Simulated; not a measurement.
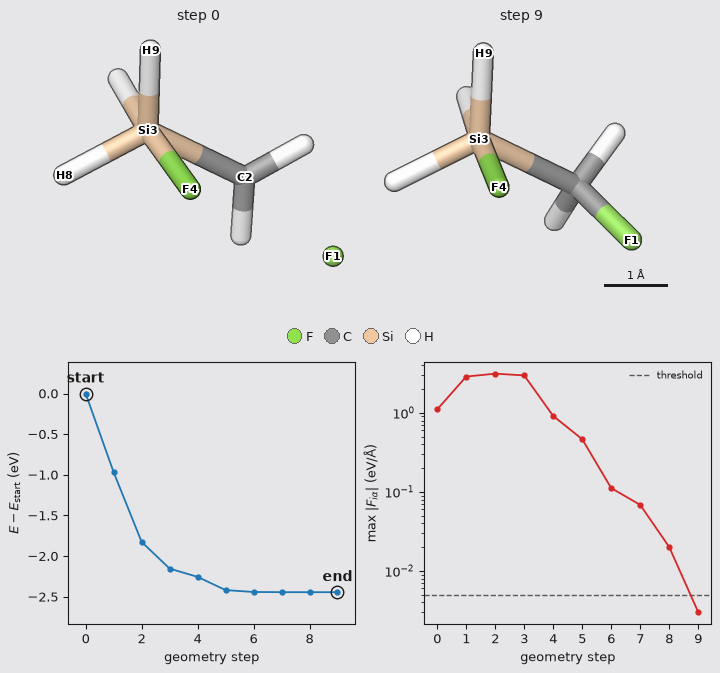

First and last geometry of a relaxation of CH₅F₂Si (charge −1) (started from a transition state, displaced along its imaginary mode), with the history of the run. The picture is a stick view, seen from a free direction.

Level of theory: RKS PBE0-D4/def2-TZVPD.

Input
```yaml
crystal:
  periodic: [false, false, false]
  atoms:
    - {symbol: F, position_ang: [-1.558552, -1.662034, 1.318873]}
    - {symbol: C, position_ang: [-0.957768, -0.230916, -0.024493]}
    - {symbol: Si, position_ang: [0.813189, 0.465333, -0.264696]}
    - {symbol: F, position_ang: [1.074348, -0.652695, 1.006693]}
    - {symbol: H, position_ang: [-1.302105, -1.070929, -0.586234]}
    - {symbol: H, position_ang: [-1.648357, 0.239238, 0.640633]}
    - {symbol: H, position_ang: [0.355846, 1.468204, -1.468164]}
    - {symbol: H, position_ang: [1.370517, 1.627260, 0.534695]}
    - {symbol: H, position_ang: [1.852782, -0.183462, -1.157208]}
basis:
  gaussian: {orbitals: def2-TZVPD}
total_charge: -1
hamiltonian: {xc: pbe0, dispersion: d4}
relax: {f_tol: 0.005, max_steps: 200}
```

Run as
```bash
dft run in.yaml --threads 4 --pin off --events-out ev --progress --plain --max-ram 9574MiB
```

Read the history and describe the run.

Answer. It converged. The energy falls by 2.443 eV in 9 geometry steps. The largest force component goes from 1.1 to 0.003 eV/Å. The largest move after the best rigid fit is that of H7, 0.49 Å. By element the largest moves are H 0.49 Å, F 0.47 Å, C 0.23 Å, Si 0.22 Å. Among the contacts that change: F1–C2 2.053 → 1.414 Å, C2–H5 1.068 → 1.098 Å, Si3–H7 1.632 → 1.606 Å. New bonds form, among them: F1–C2 (2.05 → 1.41 Å). Bond angles that change, for instance: C2–Si3–F4 79.1° → 94.5°, Si3–C2–H5 121.2° → 107.8°, C2–Si3–H7 93.2° → 81.8°. Cost: 30 s on 4 threads of Arm Neoverse V1, on a shared host.

| step | E − E(0), eV | largest force component, eV/Å |
| --- | --- | --- |
| 0 | 0.0000 | 1.1040 |
| 1 | -0.9679 | 2.8758 |
| 2 | -1.8246 | 3.1301 |
| 3 | -2.1529 | 2.9751 |
| 4 | -2.2547 | 0.9129 |
| 5 | -2.4174 | 0.4642 |
| 6 | -2.4406 | 0.1117 |
| 7 | -2.4427 | 0.0685 |
| 8 | -2.4431 | 0.0201 |
| 9 | -2.4432 | 0.0030 |
